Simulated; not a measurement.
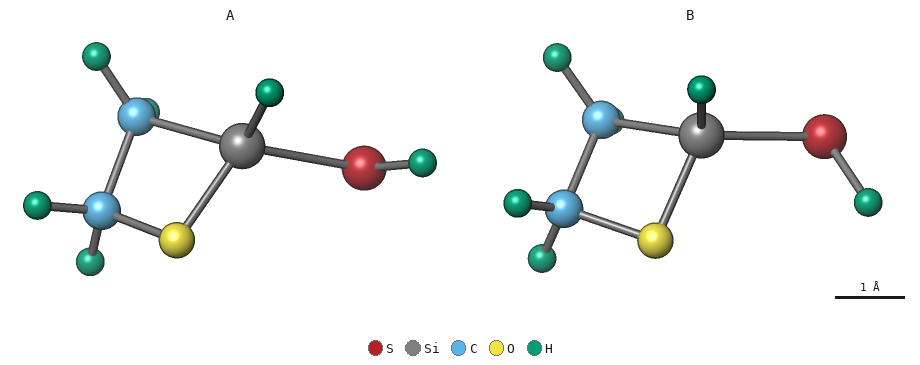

Two geometries of C₂H₆OSSi (coarse preliminary run), drawn at one scale. One is the start of a relaxation, the other its converged end. The picture is a ball-and-stick view, seen at a tilt.

These are results of an electronic-structure code, RKS PBE-D4/def2-SVP, not measurements. (force threshold 0.03 eV/Å; at most 200 steps)

### Which one is relaxed?

Structure A is the relaxed one. The start comes from a force field. After 9 accepted moves (10 points after the start) the energy has fallen by 75.8 kJ/mol. The largest force component goes from 5.3 to 0.018 eV/Å. The line search rejected the trial step at point 4 of the run, counted from 0. The largest move after the best rigid fit is that of an H atom, 0.62 Å. Largest moves by element: H 0.62 Å, S 0.47 Å, O 0.41 Å, Si 0.16 Å, C 0.11 Å. Near-neighbour distances that change, for instance: C–H 1.018 → 1.112 Å, S–Si 2.081 → 2.154 Å, C–H 1.042 → 1.107 Å, C–Si 1.832 → 1.892 Å. Bond angles that change, for instance: S–Si–H 117.4° → 107.5°, C–C–O 95.0° → 102.4°, S–Si–O 110.9° → 117.2°. Among other motions, torsion angles change about S–Si by about 45°, O–Si by about 20°, C–O by about 20°.

The run behind this (11 atoms in its input) took 12 s on 4 threads of Intel Xeon at 2.6 GHz. Launch command: `dft run in.yaml --threads 4 --pin off --events-out ev --progress --plain --max-ram 10444MiB`. The host was shared with other jobs. The program was a development build.
